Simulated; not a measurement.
# Zn_Ga (+1) in a 54-atom cell of GaN (F-43m)

How does the lattice of GaN (F-43m) respond to Zn_Ga at charge +1, and which states lie at the filling edge? The model is a cell of 54 host atoms with 1 Ga taken out and 1 Zn put in.

Main program and level: unnamed code; plane-wave PAW DFT, r2SCAN; relaxation of all atoms of a supercell at fixed charge in a uniform background; PAW set soft_1.

## Step 1: The starting structure

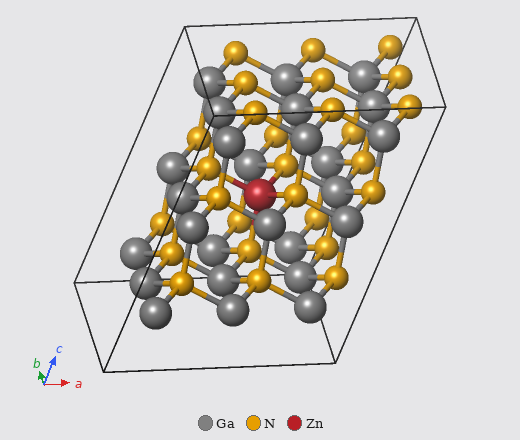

The starting structure, seen from a free direction (gallium grey, nitrogen orange, zinc red).

The cell holds 54 atoms: 26 Ga, 27 N and 1 Zn. Cell: a = 9.542 Å, b = 9.542 Å, c = 9.542 Å, α = 60.0°, β = 60.0°, γ = 60.0°. It derives from GaN (space group F-43m). Nearest the centre at fractional (0.333, 0.667, 0.667): Zn35 at 0.00 Å, N30 at 1.95 Å, N18 at 1.95 Å, N34 at 1.95 Å, N36 at 1.95 Å, Ga33 at 3.18 Å, Ga17 at 3.18 Å, Ga29 at 3.18 Å. The cell carries charge +1.

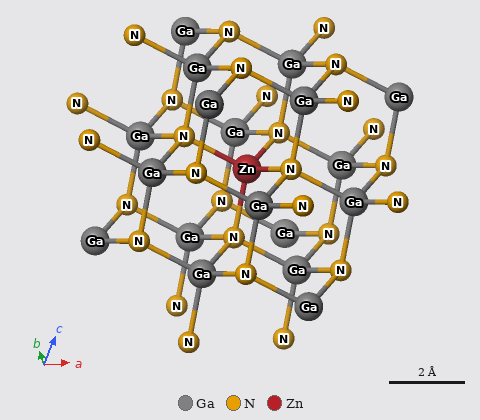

The atoms within 5 Å of the centre.

As a file:

```xyz
54
Lattice="0.0000 6.7473 6.7473 6.7473 0.0000 6.7473 6.7473 6.7473 0.0000" Properties=species:S:1:pos:R:3 pbc="T T T"
Ga    0.0000    0.0000    0.0000
N     1.1245    1.1245    1.1245
Ga    2.2491    2.2491    0.0000
N     3.3736    3.3736    1.1245
Ga    4.4982    4.4982    0.0000
N     5.6227    5.6227    1.1245
Ga    2.2491    0.0000    2.2491
N     3.3736    1.1245    3.3736
Ga    4.4982    2.2491    2.2491
N     5.6227    3.3736    3.3736
Ga    6.7473    4.4982    2.2491
N     7.8718    5.6227    3.3736
Ga    4.4982    0.0000    4.4982
N     5.6227    1.1245    5.6227
Ga    6.7473    2.2491    4.4982
N     7.8718    3.3736    5.6227
Ga    8.9964    4.4982    4.4982
N    10.1209    5.6227    5.6227
Ga    0.0000    2.2491    2.2491
N     1.1245    3.3736    3.3736
Ga    2.2491    4.4982    2.2491
N     3.3736    5.6227    3.3736
Ga    4.4982    6.7473    2.2491
N     5.6227    7.8718    3.3736
Ga    2.2491    2.2491    4.4982
N     3.3736    3.3736    5.6227
Ga    4.4982    4.4982    4.4982
N     5.6227    5.6227    5.6227
Ga    6.7473    6.7473    4.4982
N     7.8718    7.8718    5.6227
Ga    4.4982    2.2491    6.7473
N     5.6227    3.3736    7.8718
Ga    6.7473    4.4982    6.7473
N     7.8718    5.6227    7.8718
Zn    8.9964    6.7473    6.7473
N    10.1209    7.8718    7.8718
Ga    0.0000    4.4982    4.4982
N     1.1245    5.6227    5.6227
Ga    2.2491    6.7473    4.4982
N     3.3736    7.8718    5.6227
Ga    4.4982    8.9964    4.4982
N     5.6227   10.1209    5.6227
Ga    2.2491    4.4982    6.7473
N     3.3736    5.6227    7.8718
Ga    4.4982    6.7473    6.7473
N     5.6227    7.8718    7.8718
Ga    6.7473    8.9964    6.7473
N     7.8718   10.1209    7.8718
Ga    4.4982    4.4982    8.9964
N     5.6227    5.6227   10.1209
Ga    6.7473    6.7473    8.9964
N     7.8718    7.8718   10.1209
Ga    8.9964    8.9964    8.9964
N    10.1209   10.1209   10.1209
```

The host's dielectric constants go in as inputs: 6.00 for the electrons alone, 10.56 with the ions, computed on the host (DFPT, PBEsol, on the r2SCAN cell), and a cell off the functional's own equilibrium shifts the ionic part.

The cell's shortest repeat is 9.5 Å.

Spin is on, and the cell's moment is fixed at 2 μB.

## Step 2: Relaxing the atoms, r2SCAN

Each atom starts 0.05 Å or so off its site in a random direction: a symmetric start keeps its symmetry, and would miss off-centre moves and Jahn–Teller distortions. Forces are taken on a 2×2×2 shifted mesh. The cell holds 1 electron fewer than the neutral one, with a uniform background that keeps it neutral on the whole. The moment is locked at 2 μB to get this spin state; other moments, where tried, are runs of their own.

The input, qp1_M2.relax/input.yaml:

```yaml
crystal:
  lattice:
    - [0.0, 2.24909694, 2.24909694]
    - [2.24909694, 0.0, 2.24909694]
    - [2.24909694, 2.24909694, 0.0]
  atoms:
    - { symbol: Ga, position: [0.0, 0.0, 0.0] }
    - { symbol: "N", position: [0.25, 0.25, 0.25] }
  supercell: [3, 3, 3]
  defects: [{ substitution: { at: 34, symbol: Zn } }]
total_charge: 1
basis:
  ecutwfc: 500
  xc_grid: 2
hamiltonian:
  xc: r2scan
  pseudopotentials: { kind: paw, paw: { folder: soft_1 } }
kpoints:
  mp_grid: { grid: [2, 2, 2], shift: [0.5, 0.5, 0.5] }
magnetization:
  spin_polarized: true
  initial_magnetization: 2
  spin_locking: { lock_magnetization: hard }
scf:
  occupations: { method: fixed }
  max_iter: 80
output:
  forces: true
  charged_corrections:
    epsilon: 6.0
    static_epsilon: 10.56
    defect_position: [0.333333, 0.666667, 0.666667]
relax:
  f_tol: 0.02
  max_steps: 60
  random_displacement: { amplitude: 0.05, seed: 4351 }
checkpoint:
  write: "../qp1_M2.relax.run"
  compress: false
  write_wavefunctions: false
  write_every: 100000
```

Run with:

```
$ dft run input.yaml --threads 8 --pin off --max-ram 18841MiB --backend cpu --events-out ev --progress --plain --runs-dir out
```

Numbers of over 12 decimals in the logs are rounded to 6 here.

The program printed:

```text
[... repeated set-up lines and file paths are left out, and long positions are rounded to six places ...]
Warning: This run holds its total moment fixed (magnetization.spin_locking.lock_magnetization: hard) and mixes its density by anderson or broyden (scf.mixing.algorithm, typed or taken by auto). [...]
Engine: dft, aarch64-unknown-linux-gnu
Pseudopotentials: kind: paw
Pseudopotential: Ga, paw, valence charge 13, recommended cutoff 500 eV (meta_gga), soft_1/Ga.paw
Pseudopotential: N, paw, valence charge 5, recommended cutoff 500 eV (meta_gga), soft_1/N.paw
Pseudopotential: Zn, paw, valence charge 12, recommended cutoff 500 eV (meta_gga), soft_1/Zn.paw
Functional definition: r2SCAN
  parameter k0 = 0.174
  parameter k1 = 0.065
  parameter a1 = 4.9479
  exchange = r2scan_x(k0 = k0, k1 = k1, a1 = a1)
  correlation = r2scan_c
Crystal: 54 atoms, lattice volume = 614.353 Å³
Basis set: ecut = 500 eV, 15593 PW (Γ), exchange–correlation on 144×144×144 points (8 copies of the dense FFT grid, shifted against one another)
Bands: 297, of which v1, the nominal top of the filled ones, is band 242 counted from 1 (241 counted from 0)
Symmetry: 1 space group operations
k-points: 4 of 8 (time reversal used)
Non-local potential: Ga, projectors of the file, l = 0: 2, l = 1: 2, l = 2: 3, l = 3: 1
Non-local potential: N, projectors of the file, l = 0: 2, l = 1: 2, l = 2: 1
Non-local potential: Zn, projectors of the file, l = 0: 2, l = 1: 2, l = 2: 3, l = 3: 1
PAW form: soft (Blöchl's): semilocal exchange-correlation on the pseudo side does not see the compensation charge
PAW frozen core: Ga, regenerated for the run's functional (the file was generated under x = pbe(κ = 0.804, μ = 0.219515), c = pbe(β = 0.066725))
PAW frozen core: N, regenerated for the run's functional (the file was generated under x = pbe(κ = 0.804, μ = 0.219515), c = pbe(β = 0.066725))
PAW frozen core: Zn, regenerated for the run's functional (the file was generated under x = pbe(κ = 0.804, μ = 0.219515), c = pbe(β = 0.066725))
PAW one-centre angular grid: Ga, 590 points (default); XC on 160 Gauss nodes
PAW one-centre angular grid: N, 302 points (default); XC on 160 Gauss nodes
PAW one-centre angular grid: Zn, 590 points (default); XC on 160 Gauss nodes
Initial density: superposition of atomic densities (chi_scale 0.1, normalization cell, long waves kept (reshape's long-wave potential 0.06 eV rms))
Starting moments: Σ|m| = 2 μB on 54 of 54 sites
Initial wavefunctions: pseudopotential atomic-orbital guess
Functional: x = r2scan, c = r2scan; τ floored in thin density (d = 2e-4 eV/Å³)
SCF iter   1: F=—  HF=-112316.831381 eV  |F-HF|=—  |Δ(HF+E_count)|=         —  Δρ=6.03e-2 (↑5.89e-2 ↓6.03e-2)  dr2=6.54e1  dr2_τ=1.80e0  dr2_m=1.99e-1  M=2.000 μB ∫|m|=2.060 μB  β_m=1.20  ethr=3.10e-3  ⟨swp⟩=4.0  Hψ=6559  notcnv=0  defer=405
preconditioner: auto → Resta (q_TF=auto, 2.622 Å⁻¹)  ε∞=4.5  [insulator: Δε(μ)=0.117 eV  Ē_g=17.709 eV  n_scr=168 (ndim 8)  ℏωp=33.0 eV  f_vac=0.000  ε∞_Penn≈4.5]
spin=Collinear: Resta preconditioning applied to the charge; magnetization (m = ρ↑ − ρ↓) channel mixes plain (no charge-response kernel on spin).
SCF iter   2: F=—  HF=-112305.431153 eV  |F-HF|=—  |Δ(HF+E_count)|=    1.14e1  Δρ=3.84e-2 (↑3.84e-2 ↓3.73e-2)  dr2=2.40e1  dr2_τ=9.06e-2  dr2_m=6.52e-3  M=2.000 μB ∫|m|=2.338 μB  β_m=1.20  ethr=3.10e-3  ⟨swp⟩=2.0  Hψ=4356  notcnv=0  defer=415  κ⁻¹=1.0e0(r=1)
SCF iter   3: F=—  HF=-112303.186363 eV  |F-HF|=—  |Δ(HF+E_count)|=    2.24e0  Δρ=1.73e-2 (↑1.62e-2 ↓1.73e-2)  dr2=3.81e0  dr2_τ=2.35e-2  dr2_m=1.27e-2  M=2.000 μB ∫|m|=2.410 μB  β_m=1.20  ethr=3.10e-3  ⟨swp⟩=2.0  Hψ=3916  notcnv=0  defer=415  κ⁻¹=8.2e-2(r=2)
SCF iter   4: F=—  HF=-112303.037353 eV  |F-HF|=—  |Δ(HF+E_count)|=   1.49e-1  Δρ=9.41e-3 (↑9.41e-3 ↓9.05e-3)  dr2=1.21e0  dr2_τ=1.18e-2  dr2_m=1.30e-3  M=2.000 μB ∫|m|=2.373 μB  β_m=1.20  ethr=7.86e-4  ⟨swp⟩=2.0  Hψ=2609  notcnv=0  defer=423  κ⁻¹=1.2e-2(r=3)
SCF iter   5: F=—  HF=-112302.960899 eV  |F-HF|=—  |Δ(HF+E_count)|=   7.65e-2  Δρ=2.87e-3 (↑2.70e-3 ↓2.87e-3)  dr2=1.31e-1  dr2_τ=1.30e-3  dr2_m=5.52e-3  M=2.000 μB ∫|m|=2.361 μB  β_m=1.20  ethr=2.50e-4  ⟨swp⟩=3.0  Hψ=3918  notcnv=0  defer=423  κ⁻¹=1.4e-3(r=4)
SCF iter   6: F=—  HF=-112302.984400 eV  |F-HF|=—  |Δ(HF+E_count)|=   2.35e-2  Δρ=2.10e-3 (↑2.00e-3 ↓2.10e-3)  dr2=5.61e-2  dr2_τ=4.15e-4  dr2_m=2.83e-4  M=2.000 μB ∫|m|=2.359 μB  β_m=1.20  ethr=2.71e-5  ⟨swp⟩=2.0  Hψ=2886  notcnv=0  defer=424  κ⁻¹=1.1e-3(r=5)
SCF iter   7: F=—  HF=-112303.011644 eV  |F-HF|=—  |Δ(HF+E_count)|=   2.72e-2  Δρ=1.39e-3 (↑1.39e-3 ↓1.36e-3)  dr2=2.07e-2  dr2_τ=1.36e-4  dr2_m=2.63e-4  M=2.000 μB ∫|m|=2.364 μB  β_m=1.20  ethr=1.16e-5  ⟨swp⟩=2.5  Hψ=3764  notcnv=0  defer=424  κ⁻¹=1.5e-4(r=6)
SCF iter   8: F=—  HF=-112303.019981 eV  |F-HF|=—  |Δ(HF+E_count)|=   8.34e-3  Δρ=8.66e-4 (↑7.32e-4 ↓8.66e-4)  dr2=6.77e-3  dr2_τ=3.87e-5  dr2_m=7.80e-5  M=2.000 μB ∫|m|=2.368 μB  β_m=1.20  ethr=4.28e-6  ⟨swp⟩=2.2  Hψ=2762  notcnv=0  defer=424  κ⁻¹=1.1e-4(r=7)
SCF iter   9: F=—  HF=-112303.021840 eV  |F-HF|=—  |Δ(HF+E_count)|=   1.86e-3  Δρ=1.48e-4 (↑1.47e-4 ↓1.48e-4)  dr2=1.87e-4  dr2_τ=3.34e-6  dr2_m=4.58e-6  M=2.000 μB ∫|m|=2.370 μB  β_m=1.20  ethr=1.40e-6  ⟨swp⟩=3.0  Hψ=4328  notcnv=0  defer=424  κ⁻¹=1.1e-5(r=8)
[...]
relax step   3: F+E_penalty+E_count = -112304.26062609 eV  Δ(F+E_penalty+E_count) = -3.059e-1 eV  max|allowed force component| = 4.295e-2 eV/Å  Δτ_max = 0.0398 Å  (8 SCF iters, dr2 threshold 4.54e-5 eV, accepted)
[...]
relax step   4: F+E_penalty+E_count = -112304.26135340 eV  Δ(F+E_penalty+E_count) = -7.273e-4 eV  max|allowed force component| = 1.650e-2 eV/Å  Δτ_max = 0.0029 Å  (9 SCF iters, accepted)
NSCF: frozen V_eff on 4 k-points
the band table was solved once a step of the walk had ended and its energy, with any forces and stress, was formed, with the checks that follow a solve (9390 applications of the Hamiltonian). They found nothing against the state; [...]
iter 1 solved again at ethr=2.43e-12 eV; its pass at ethr=3.10e-3 eV (dr2=1.17e-8 eV) is discarded
SCF iter   1: F=—  HF=-112304.261353 eV  |F-HF|=—  |Δ(HF+E_count)|=         —  Δρ=8.14e-7 (↑7.45e-7 ↓8.14e-7)  dr2=1.18e-8  dr2_τ=8.39e-11  dr2_m=1.48e-10  M=2.000 μB ∫|m|=2.368 μB  β_m=1.20  ethr=2.43e-12  ⟨swp⟩=2.5  Hψ=8442  notcnv=0
SCF iter   2: F=-112304.261353 eV  HF=-112304.261353 eV  |F-HF|=1.55e-8  |Δ(HF+E_count)|=   1.55e-8  Δρ=5.80e-7 (↑5.80e-7 ↓5.79e-7)  dr2=6.71e-9  dr2_τ=3.46e-11  dr2_m=6.17e-12  M=2.000 μB ∫|m|=2.368 μB  ethr=2.43e-12  ⟨swp⟩=2.0  Hψ=4344  notcnv=0
SCF 5 converged in 2 iterations: F = -112304.261353 eV  dr2 = 6.71e-9
NSCF: frozen V_eff on 4 k-points
the band table was solved once a step of the walk had ended and its energy, with any forces and stress, was formed, with the checks that follow a solve (7203 applications of the Hamiltonian). They found nothing against the state; [...]
SCF converged after 2 iterations
Stability not checked: this state was not tested for a lower state beside it, because the mixer in use, unlike msr1, does not test its closes by its own steps (another_mixer; see scf.mixing.algorithm and scf.lower_state_search)
Magnetization: 2.0000 μB (243.0000 up, 241.0000 down)
Absolute magnetization: 2.3715 μB (∫|ρ↑−ρ↓|, with the PAW one-centre terms)
Spin contamination: 0.0072 ħ² per cell (⟨S²⟩ above its minimum at these occupations)
Per-site moments (μB) at R_I (Å): [(0.000523608, 0.802800), (0.017754, 0.801642), (0.000510656, 0.803197), [... 51 left out ...]
Free energy (F): -112304.261353 eV
Harris-Foulkes:  -112304.261353 eV  (|F-HF|=1.55e-8)
Internal energy: -112304.261353 eV  (E = F + TS)
E sigma→0 (E₀):  -112304.261353 eV
Fermi energy:    9.251696 (↑ 9.263050, ↓ 9.020997) eV
--- Per-component energies (eV) ---
  E_band       = -374.274136
  E_kinetic    = 6507.126265
  E_local      = -38774.475111  (includes V_loc(G=0)·N_el)
  E_nonlocal   = -519.894337
  E_hartree    = 24084.750980
  E_xc         = -3128.866144
  E_vxc        = -3758.338712  (∫ρ·V_xc dr)
  E_paw        = -57716.911095  (= ΣΔE_a)
  E_vpaw       = -12203.486891  (= ΣTr[D̂ρ^β])
  E_aug_tail   = 0.000513  (compensation charges beyond the density's cutoff)
  E_vtau       = 205.291876  (kinetic-family band-sum trace: ∫τ·v_τ [+ j·A + Jᵃ·Aᵃ] dr)
  E_ewald      = -42738.031858
  E_core_change = -17.960565  (= ΣΔE_core)
  E_smearing   = -0.000000  (= −TS)
  E_closure    = -0.000000  (closes the sum)
  E_deformation_potential = 17.977963  (in the stress; not in F)
  Σ components = -112304.261353   (vs F -112304.261353, Δ=0.00e0)
--- Forces (eV/Å), atoms counted from 1 ---
  atom   1  Ga    -0.00285728     0.00653784     0.00448050
  atom   2  N      0.00047949     0.00244957    -0.00407901
  [... 14 atoms left out ...]
  atom  17  Ga     0.00032769     0.00580134     0.00420874
  atom  18  N     -0.00495377     0.00309296     0.00072128
  [... 6 atoms left out ...]
  atom  25  Ga     0.00275416     0.00204840    -0.00162867
  [... 3 atoms left out ...]
  atom  29  Ga     0.00263557     0.00509977     0.00115279
  atom  30  N      0.00126838    -0.00300295     0.00250457
  [... 2 atoms left out ...]
  atom  33  Ga     0.00094203    -0.00271874    -0.00187023
  atom  34  N     -0.00264095    -0.00176868     0.00465060
  atom  35  Zn    -0.00212311    -0.00760968    -0.01648266
  atom  36  N      0.00817483     0.00713222     0.00627015
  [... 10 atoms left out ...]
  atom  47  Ga     0.00476220    -0.00129015     0.00337692
  [... 7 atoms left out ...]
  max |Σ_I F_I| component: 7.12e-3 eV/Å
--- Charged-cell corrections in eV (Makov–Payne, q = +1.000 e, ε = 10.560) ---
  F (periodic)     = -112304.261353  (uncorrected; the corrections below are reported, never added to it)
  E_corr1          = +0.231646  (monopole, q²α_M/2εL)
  F Makov-Payne    = -112304.029707  (F + E_corr1; no measured alignment; for a localised charge, not one spread in a band: unchecked)
  no potential alignment in this run, which stands beside a crystal: run the host's input off dft write-host-input, and read the two finished runs by dft place-levels (neither reads a slab, a wire or a sheet, whose cell leaves a vacuum)
--- Band table (eV; the first three rows and the last of 8) ---
  k-point 0 ↑: bands = ["-7.3615", "-6.8874", "-6.6895", "-6.6892", [... 289 left out ...] "18.7259", "18.8382", "19.0037", "20.1569"]
  k-point 1 ↑: bands = ["-7.1740", "-7.0148", "-6.8623", "-6.7651", [... 289 left out ...] "18.4446", "18.7218", "19.1860", "19.3561"]
  [... further k-points left out ...]
--- Relaxed structure (4 steps of the walk, 4 accepted, 0 SCFs on fresh bases) ---
  F+E_penalty+E_count = -112304.26135340 eV   max|allowed force component| = 1.650e-2 eV/Å
  atoms:
    - { symbol: Ga, position: [-0.001077, 0.000737, -0.000723] }
    - { symbol: N, position: [0.082465, 0.083883, 0.082435] }
    [... 14 atoms left out ...]
    - { symbol: Ga, position: [-0.000247, 0.666697, 0.665243] }
    - { symbol: N, position: [0.075303, 0.753057, 0.751606] }
    [... 6 atoms left out ...]
    - { symbol: Ga, position: [0.331896, 0.334444, -0.000349] }
    [... 3 atoms left out ...]
    - { symbol: Ga, position: [0.331883, 0.334599, 0.665212] }
    - { symbol: N, position: [0.418275, 0.410083, 0.751586] }
    [... 2 atoms left out ...]
    - { symbol: Ga, position: [0.331930, 0.666664, 0.333143] }
    - { symbol: N, position: [0.418237, 0.753023, 0.408702] }
    - { symbol: Zn, position: [0.332318, 0.667009, 0.665482] }
    - { symbol: N, position: [0.418202, 0.753001, 0.751556] }
    [... 10 atoms left out ...]
    - { symbol: Ga, position: [0.666364, 0.334412, 0.665212] }
    [... 7 atoms left out ...]
```

Run time: 4.9 min. Hardware: 8 threads of Arm Neoverse V2, shared host; peak memory 8.6 GiB; 36 min of CPU time.

The steps of the relaxation:

| step | energy less that of the first step (eV) | largest force component (eV/Å) |
| --- | --- | --- |
| 1 | 0.0000 | 1.6487 |
| 2 | -0.9321 | 0.8519 |
| 3 | -1.2380 | 0.0430 |
| 4 | -1.2387 | 0.0165 |

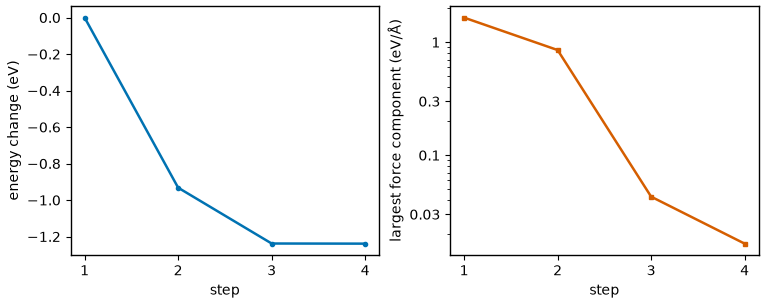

Energy and largest force along the relaxation.

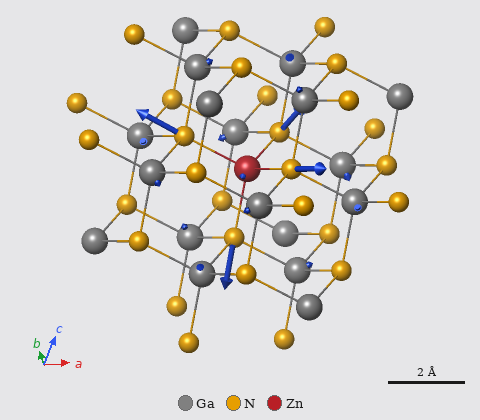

Displacements in the relaxation from the typed sites near the centre, exaggerated, the mean shift taken out; the longest in the cell stands for 0.06 Å.

The atoms that moved most (Å, from the sites as typed, ahead of the random displacement, the mean shift of all atoms taken out):

| atom | dx | dy | dz | length |
| --- | --- | --- | --- | --- |
| N36 | 0.033 | 0.033 | 0.033 | 0.057 |
| N18 | 0.033 | -0.032 | -0.032 | 0.056 |
| N30 | -0.032 | 0.033 | -0.032 | 0.056 |
| N34 | -0.031 | -0.031 | 0.033 | 0.055 |
| Ga53 | -0.010 | 0.000 | 0.000 | 0.010 |
| Ga31 | 0.000 | 0.000 | -0.010 | 0.010 |
| Ga23 | 0.000 | -0.010 | 0.000 | 0.010 |
| Ga29 | 0.001 | -0.008 | 0.001 | 0.008 |

The largest force component ends at 0.0165 eV/Å, within the tolerance of 0.02 eV/Å. The energy fell by 1.24 eV, counted from the randomly displaced start.

Neighbours of Zn35 at the end:

| atom | distance (Å) |
| --- | --- |
| N34 | 2.001 |
| N30 | 2.002 |
| N18 | 2.002 |
| N36 | 2.010 |
| Ga33 | 3.175 |
| Ga29 | 3.175 |
| Ga17 | 3.176 |
| Ga51 | 3.180 |
| Ga21 | 3.180 |
| Ga47 | 3.181 |
| Ga5 | 3.181 |
| Ga25 | 3.181 |
| Ga13 | 3.182 |
| Ga53 | 3.185 |
| Ga23 | 3.186 |
| Ga31 | 3.186 |

## Step 3: Summary of results

* charge: +1
* total moment: 2.00 μB, locked in the input
* energy gained in the first finished relaxation of this state as set up: 1.24 eV, from the randomly displaced start
* largest displacement from the ideal sites: 0.06 Å
* neighbours of Zn35: N 2.00, N 2.00, N 2.00, N 2.01, Ga 3.17, Ga 3.18, Ga 3.18, Ga 3.18, Ga 3.18, Ga 3.18, Ga 3.18, Ga 3.18, Ga 3.18, Ga 3.18 Å
* move of Zn35 off its site: 0.01 Å

What this shows: At charge +1 the cell relaxes by 1.24 eV from its start (a figure that depends in part on that start) in its first finished relaxation; after the last one (r2SCAN) atoms stand up to 0.06 Å from the ideal sites. The energy fell by 1.239 eV from the randomly displaced start; against the sites as typed, N36 ends farthest off, by 0.06 Å, once the mean shift is taken out. The character of the states at the filling edge was not obtained, because no run with that analysis finished for this charge. What this leaves open: r2SCAN makes the gap too small and tends to spread out bound carriers.

[Logs are printed without paths, hosts, clocks, repeated set-up lines and the standing remarks that a program may print on its own settings, such as how far it seeks lower states.]

[Hosts, paths, dates, database ids (printed as entryN), source tags and the programs' standing remarks are cut or masked in the printed files.]

[A defect's name tells the site on which it was built; relaxed atoms can leave that site.]

[For some hosts the program warned that the k-mesh of the response run may be too coarse for force constants and the static dielectric constant; such warnings are not shown here.]
